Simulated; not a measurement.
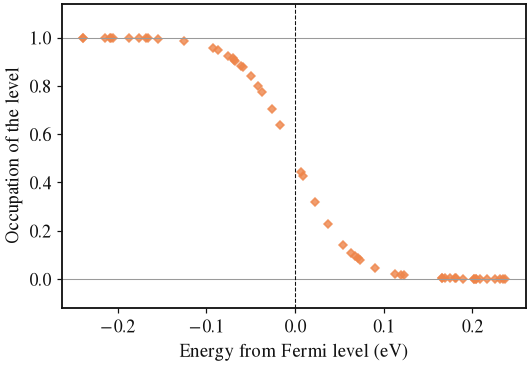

Occupations of the one-electron levels of the k mesh against their energy, from a run on HgAs2Pt2, space group I4/mmm (No. 139), 5 atoms in the cell, BaCu2S2-139 type type, with the program.

**Name the smearing function and its width.**

Fermi-Dirac smearing with a width of 0.03 eV. The occupations stay between 0 and 1 and have long exponential tails; the slope at the Fermi level is 1/(4 × width).

Timing: the r2SCAN+rVV10 single point behind this (5 atoms in its input) took 40 s of wall time on 2 threads of Arm Neoverse V2, with a peak memory of 1.2 GiB. The host was shared, and the program was a development build.
